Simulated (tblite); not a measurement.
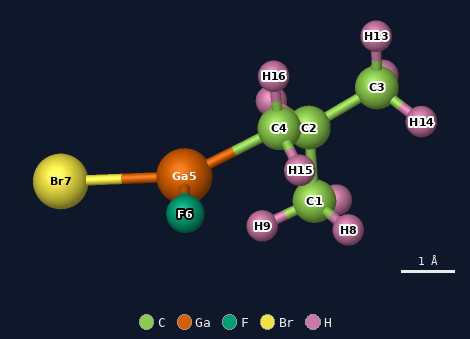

**Figure 1.** The structure as given in the input (ball-and-stick view, seen at a tilt; atoms are numbered from 1 in the order of the input). Sticks mark near contacts.

Run report: C4H9BrFGa, geometry relaxation

The run: geometry relaxation of C4H9BrFGa. Method and program: GFN2-xTB geometry optimisation, gas phase (tblite 0.8.0).

It belongs to a series of runs on one base structure; here: B replaced by Ga.

### The input
```
{"job": {"kind": "relax", "xc": "GFN2-xTB", "basis": "xTB"}, "charge": 0, "multiplicity": 1}
C     -0.387900     0.511300    -1.234600
C     -0.419800    -0.416600    -0.067700
C     -1.823000    -0.810400     0.339200
C      0.369200     0.186900     1.041900
Ga     2.214700     0.340900     0.123800
F      2.567100     1.715200     0.983800
Br     4.422500    -0.429700    -0.584100
H     -0.806300     1.482800    -0.899600
H      0.658200     0.682200    -1.548600
H     -0.976400     0.055400    -2.057700
H      0.073100    -1.366500    -0.428000
H     -2.163100    -1.547600    -0.449800
H     -1.874400    -1.348600     1.309200
H     -2.493600     0.082300     0.297600
H      0.228500     1.276600     1.177300
H      0.403700    -0.405300     1.985800
```

The first line tells a small driver script what to run in tblite; the rest is the geometry in Å.

Hardware: 1 CPU thread, shared host.

Launched with:
```bash
OMP_NUM_THREADS=1 python <driver script> task.json out
```

### Log
```
step      E/eV     max force
  0    -633.07026    2.297
  1    -633.31654    1.523
  2    -633.50190    1.145
  3    -633.60626    1.297
  4    -633.69828    1.510
  5    -633.78608    1.374
  6    -633.87584    0.795
  7    -633.92646    0.579
  8    -633.95612    0.353
  9    -633.97530    0.367
 10    -633.99319    0.326
 11    -634.00691    0.236
 12    -634.01763    0.309
 13    -634.02777    0.362
 14    -634.03911    0.344
 15    -634.05075    0.265
 16    -634.06084    0.262
 17    -634.06839    0.232
 18    -634.07465    0.221
 19    -634.08153    0.206
 20    -634.08861    0.211
 21    -634.09496    0.251
 22    -634.09985    0.182
 23    -634.10319    0.124
 24    -634.10566    0.144
 25    -634.10814    0.149
 26    -634.11061    0.143
 27    -634.11263    0.094
 28    -634.11402    0.083
 29    -634.11506    0.089
 30    -634.11625    0.099
 31    -634.11765    0.099
 32    -634.11901    0.106
 33    -634.12014    0.105
 34    -634.12108    0.083
 35    -634.12187    0.071
 36    -634.12253    0.060
 37    -634.12304    0.070
 38    -634.12350    0.077
 39    -634.12398    0.065
 40    -634.12449    0.053
 41    -634.12501    0.057
 42    -634.12568    0.069
 43    -634.12675    0.101
 44    -634.12828    0.116
 45    -634.12978    0.089
 46    -634.13071    0.076
 47    -634.13126    0.064
 48    -634.13170    0.050
 49    -634.13214    0.046
 50    -634.13245    0.037
 51    -634.13260    0.030
 52    -634.13267    0.022
 53    -634.13272    0.014
 54    -634.13276    0.018
 55    -634.13281    0.020
 56    -634.13289    0.026
 57    -634.13300    0.032
 58    -634.13315    0.030
 59    -634.13329    0.031
 60    -634.13340    0.029
 61    -634.13349    0.025
 62    -634.13358    0.023
 63    -634.13368    0.025
 64    -634.13378    0.024
 65    -634.13388    0.027
 66    -634.13398    0.026
 67    -634.13409    0.029
 68    -634.13419    0.031
 69    -634.13432    0.034
 70    -634.13453    0.039
 71    -634.13489    0.059
 72    -634.13541    0.072
 73    -634.13596    0.060
 74    -634.13639    0.056
 75    -634.13666    0.039
 76    -634.13688    0.033
 77    -634.13707    0.030
 78    -634.13720    0.024
 79    -634.13729    0.023
 80    -634.13738    0.024
 81    -634.13748    0.025
 82    -634.13761    0.027
 83    -634.13771    0.022
 84    -634.13779    0.018
 85    -634.13787    0.019
 86    -634.13796    0.022
 87    -634.13806    0.023
 88    -634.13815    0.018
 89    -634.13820    0.013
 90    -634.13823    0.012
 91    -634.13825    0.011
 92    -634.13828    0.009
```

### Trajectory as extended XYZ (Å, eV, eV/Å), 7 of the 93 frames kept, from step=0 to step=92
```
16
Properties=species:S:1:pos:R:3:forces:R:3 step=0 energy=-633.07026
C    -0.3879    0.5113   -1.2346   -1.0240   0.4980  -0.6220
C    -0.4198   -0.4166   -0.0677    0.2730  -1.4400   0.0180
C    -1.8230   -0.8104    0.3392   -1.2260  -0.6100  -0.8230
C     0.3692    0.1869    1.0419    0.7280  -0.3720   0.4120
Ga    2.2147    0.3409    0.1238    1.2920  -1.4080  -0.0330
F     2.5671    1.7152    0.9838    0.8980   1.9660   0.7770
Br    4.4225   -0.4297   -0.5841   -0.8670   0.1450   0.0610
H    -0.8063    1.4828   -0.8996    0.1010  -0.3860  -0.6010
H     0.6582    0.6822   -1.5486   -0.2840  -0.0250  -0.2920
H    -0.9764    0.0554   -2.0577    0.3870   0.6700   0.2510
H     0.0731   -1.3665   -0.4280   -0.2200   0.3980   0.5140
H    -2.1631   -1.5476   -0.4498   -0.0660   0.8170   0.8790
H    -1.8744   -1.3486    1.3092    0.0690   0.6580  -0.6090
H    -2.4936    0.0823    0.2976    0.4230  -0.8500   0.3620
H     0.2285    1.2766    1.1773   -0.3150  -0.6600   0.3040
H     0.4037   -0.4053    1.9858   -0.1690   0.5990  -0.5990
16
Properties=species:S:1:pos:R:3:forces:R:3 step=15 energy=-634.05075
C    -0.4284    0.4789   -1.3055   -0.0410   0.0890  -0.1160
C    -0.3900   -0.4853   -0.1356   -0.1240  -0.1860  -0.0620
C    -1.8214   -0.8108    0.3240   -0.1040  -0.0460   0.0030
C     0.4394    0.1071    0.9936   -0.1500  -0.0580   0.0530
Ga    2.4227    0.4421    0.5400    0.0350   0.2560  -0.0600
F     2.8942    2.0988    1.0440   -0.0380  -0.1880  -0.0090
Br    4.1916   -0.4921   -0.6087   -0.0670  -0.0590   0.0260
H    -0.8547    1.4253   -0.9808   -0.0400   0.0870  -0.0880
H     0.5829    0.6675   -1.6773    0.1210   0.0260  -0.0470
H    -1.0181    0.0848   -2.1285   -0.0450  -0.0070  -0.0020
H     0.0495   -1.4281   -0.4800    0.1660  -0.0800   0.0740
H    -2.2962   -1.4848   -0.3965    0.0990   0.2170   0.0940
H    -1.8337   -1.3147    1.2916    0.0690   0.0860  -0.0800
H    -2.4249    0.0968    0.3927    0.1240  -0.1140   0.0570
H     0.1220    1.1302    1.2223   -0.0870  -0.0650   0.1000
H     0.3576   -0.5067    1.8934    0.0820   0.0390   0.0570
16
Properties=species:S:1:pos:R:3:forces:R:3 step=31 energy=-634.11765
C    -0.4140    0.4595   -1.3550   -0.0110  -0.0280   0.0160
C    -0.3669   -0.4848   -0.1603   -0.0380  -0.0410   0.0760
C    -1.7846   -0.7965    0.3308   -0.0590  -0.0220   0.0000
C     0.4071    0.1303    0.9970    0.0850  -0.0180   0.0480
Ga    2.3547    0.5970    0.5257   -0.0190   0.0950   0.0110
F     2.9858    2.1502    1.1093   -0.0070  -0.0370  -0.0160
Br    3.9836   -0.5953   -0.5813   -0.0100  -0.0160  -0.0300
H    -0.8474    1.4157   -1.0599    0.0160  -0.0170  -0.0490
H     0.5961    0.6396   -1.7443    0.0190   0.0030   0.0160
H    -1.0108    0.0340   -2.1584   -0.0060   0.0190   0.0010
H     0.1149   -1.4266   -0.4607   -0.0180   0.0450  -0.0050
H    -2.3292   -1.3799   -0.4087    0.0340   0.0390  -0.0160
H    -1.7607   -1.3645    1.2597    0.0120  -0.0020  -0.0570
H    -2.3296    0.1295    0.5090    0.0100  -0.0360   0.0090
H    -0.0518    1.0609    1.3415    0.0240   0.0350  -0.0340
H     0.4454   -0.5600    1.8444   -0.0320  -0.0190   0.0300
16
Properties=species:S:1:pos:R:3:forces:R:3 step=46 energy=-634.13071
C    -0.3826    0.4420   -1.3393   -0.0050   0.0150  -0.0220
C    -0.3601   -0.4816   -0.1256    0.0270   0.0380  -0.0140
C    -1.7873   -0.8130    0.3181    0.0210   0.0230  -0.0020
C     0.3932    0.1585    1.0362    0.0090   0.0060   0.0000
Ga    2.3293    0.6293    0.5242    0.0200  -0.0300   0.0010
F     3.0197    2.1590    1.0861    0.0060  -0.0010   0.0000
Br    3.8603   -0.6084   -0.6791   -0.0270   0.0150   0.0000
H    -0.8134    1.4096   -1.0841   -0.0260  -0.0020   0.0290
H     0.6327    0.6129   -1.7223    0.0150  -0.0320   0.0420
H    -0.9681    0.0029   -2.1430   -0.0100  -0.0020  -0.0210
H     0.1347   -1.4195   -0.4145    0.0300   0.0160   0.0400
H    -2.3290   -1.2957   -0.4916    0.0020   0.0150  -0.0010
H    -1.7832   -1.4852    1.1725    0.0120   0.0030   0.0160
H    -2.3120    0.0990    0.5938   -0.0370  -0.0110   0.0080
H    -0.0583    1.1045    1.3521   -0.0320  -0.0240  -0.0650
H     0.4164   -0.5053    1.9050   -0.0060  -0.0280  -0.0120
16
Properties=species:S:1:pos:R:3:forces:R:3 step=61 energy=-634.13349
C    -0.3744    0.4421   -1.3375    0.0020  -0.0030   0.0070
C    -0.3568   -0.4803   -0.1231    0.0070   0.0100  -0.0030
C    -1.7823   -0.8190    0.3196    0.0050   0.0090  -0.0050
C     0.3844    0.1712    1.0384   -0.0140  -0.0020  -0.0020
Ga    2.3255    0.6262    0.5316   -0.0020  -0.0080   0.0030
F     3.0411    2.1458    1.0875    0.0080  -0.0010   0.0080
Br    3.8156   -0.6119   -0.7183   -0.0100  -0.0010   0.0000
H    -0.8184    1.4040   -1.0810   -0.0050  -0.0110  -0.0070
H     0.6493    0.6186   -1.6952   -0.0170   0.0040  -0.0060
H    -0.9422    0.0032   -2.1547    0.0070  -0.0070   0.0120
H     0.1459   -1.4177   -0.3987    0.0200   0.0140  -0.0070
H    -2.3241   -1.2888   -0.4973   -0.0080  -0.0020   0.0080
H    -1.7719   -1.5043    1.1642   -0.0020   0.0050  -0.0060
H    -2.3117    0.0852    0.6130   -0.0140  -0.0060  -0.0060
H    -0.0793    1.1196    1.3267    0.0150  -0.0110  -0.0020
H     0.3918   -0.4850    1.9134    0.0070   0.0090   0.0040
16
Properties=species:S:1:pos:R:3:forces:R:3 step=77 energy=-634.13707
C    -0.3864    0.4527   -1.3411   -0.0030   0.0000  -0.0020
C    -0.3437   -0.4557   -0.1184   -0.0120  -0.0190   0.0130
C    -1.7587   -0.8424    0.3160   -0.0270  -0.0120   0.0050
C     0.3688    0.2231    1.0440    0.0110   0.0070   0.0040
Ga    2.3270    0.6120    0.5562    0.0090   0.0120  -0.0130
F     3.1488    2.0471    1.1836    0.0190  -0.0080   0.0050
Br    3.6774   -0.6609   -0.8134    0.0020   0.0060   0.0150
H    -0.9209    1.3759   -1.1219   -0.0110   0.0020   0.0220
H     0.6319    0.7129   -1.6572    0.0140   0.0040  -0.0250
H    -0.8784   -0.0444   -2.1731   -0.0050  -0.0010  -0.0100
H     0.1975   -1.3741   -0.3865    0.0000  -0.0120  -0.0020
H    -2.2736   -1.3570   -0.4916    0.0080   0.0140  -0.0040
H    -1.7312   -1.5044    1.1788    0.0010   0.0050  -0.0060
H    -2.3285    0.0468    0.5795   -0.0040  -0.0140  -0.0030
H    -0.0880    1.1838    1.2959   -0.0050   0.0110   0.0000
H     0.3502   -0.4067    1.9380    0.0010   0.0050   0.0010
16
Properties=species:S:1:pos:R:3:forces:R:3 step=92 energy=-634.13828
C    -0.3951    0.4523   -1.3412   -0.0030   0.0050  -0.0060
C    -0.3417   -0.4530   -0.1159   -0.0030   0.0000  -0.0030
C    -1.7555   -0.8518    0.3129   -0.0050  -0.0040   0.0010
C     0.3650    0.2422    1.0411    0.0020   0.0020   0.0020
Ga    2.3286    0.6224    0.5568    0.0020   0.0040   0.0030
F     3.2063    2.0116    1.2134   -0.0050  -0.0070   0.0020
Br    3.6549   -0.6664   -0.8192    0.0060  -0.0040  -0.0010
H    -0.9470    1.3651   -1.1191    0.0040  -0.0010  -0.0030
H     0.6186    0.7313   -1.6584   -0.0040  -0.0070  -0.0050
H    -0.8788   -0.0525   -2.1739    0.0020   0.0020   0.0040
H     0.2079   -1.3685   -0.3784    0.0020   0.0070  -0.0060
H    -2.2596   -1.3688   -0.4999    0.0030   0.0020   0.0010
H    -1.7280   -1.5146    1.1746    0.0050   0.0000   0.0020
H    -2.3360    0.0313    0.5724    0.0020  -0.0040   0.0060
H    -0.0957    1.2044    1.2801   -0.0020   0.0050   0.0010
H     0.3483   -0.3760    1.9433   -0.0050   0.0010   0.0020
```

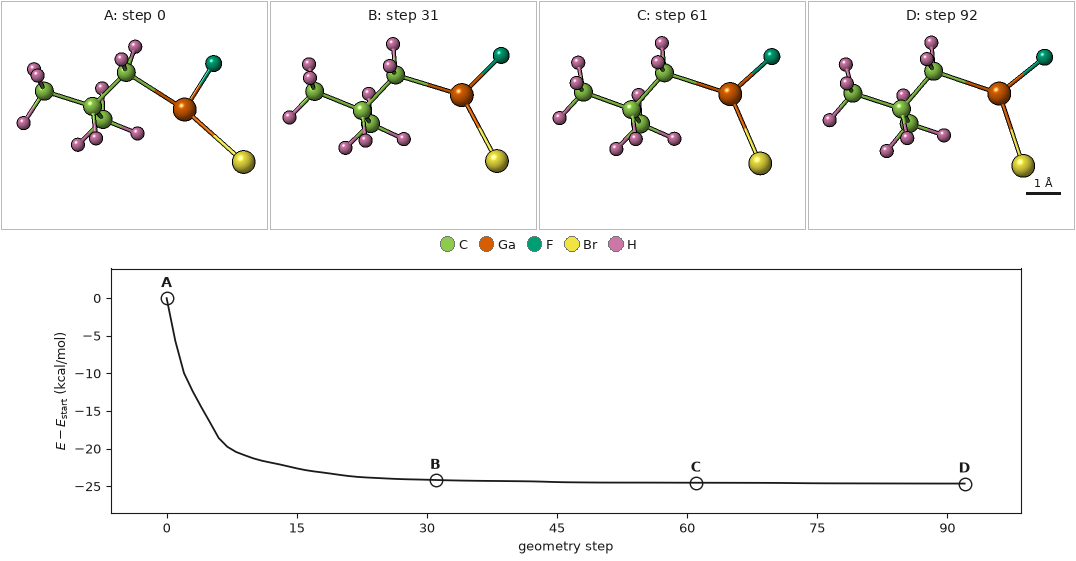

**Figure 2.** Frames of the relaxation (ball-and-stick view, seen at an oblique angle) above the curves, on which the letters mark them (steps are counted from 0).

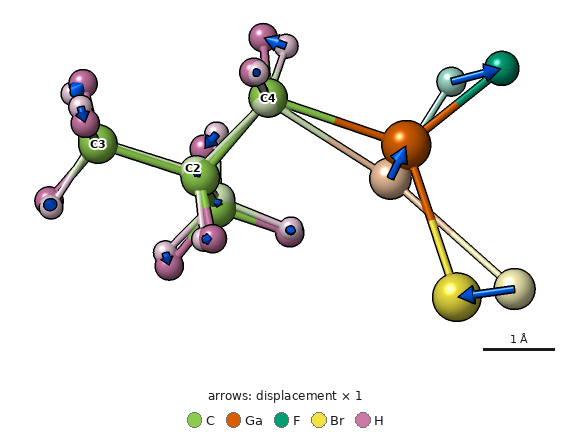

**Figure 3.** Start (faint) and end (solid) with the displacements as blue arrows, at true length (ball-and-stick view, seen at an oblique angle). The two geometries are laid on each other by the best rigid fit. The largest move after the best rigid fit is that of Br7, 0.83 Å. By element the largest moves are Br 0.83 Å, F 0.74 Å, Ga 0.53 Å, H 0.35 Å, C 0.13 Å. Among the contacts that change: Ga5–Br7 2.443 → 2.305 Å, Ga5–F6 1.659 → 1.770 Å, C3–H12 1.132 → 1.087 Å, C1–C2 1.491 → 1.524 Å. Among the angles that change: C4–Ga5–F6 91.2° → 122.1°, C4–Ga5–Br7 155.8° → 125.9°, Ga5–C4–H15 95.4° → 106.9°. Over 92 geometry steps the energy falls by 24.6 kcal/mol. The largest force component goes from 2 to 0.007 eV/Å. (Atoms are counted from 1 in the order of the input.)

### Key numbers

- outcome: converged
- total energy: −634.1383 eV
- wall time: 1.2 s
- peak memory: 0.18 GiB

Hardware: one thread of Arm Neoverse N1. The machine was shared with other jobs.
